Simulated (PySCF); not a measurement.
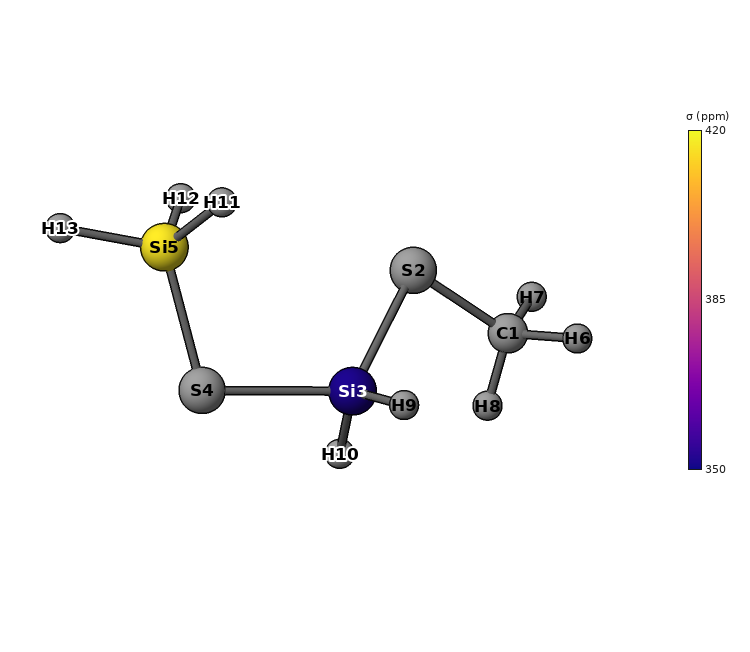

Atoms are coloured by their isotropic NMR shieldings (Si only, the others grey). Geometry: a frame of a GFN2-xTB molecular-dynamics simulation, not a minimum. Method: GIAO PBE0/pcSseg-1 NMR shielding, non-relativistic, gas phase (PySCF 2.14.0).

List the isotropic NMR shieldings of the Si atoms.

```csv
atom,σ (ppm)
Si3,351.9
Si5,416.5
```

Run time: the PBE0/pcSseg-1 NMR shielding run behind this (13 atoms in its input) took 37 s of wall time on one thread (processor not recorded).
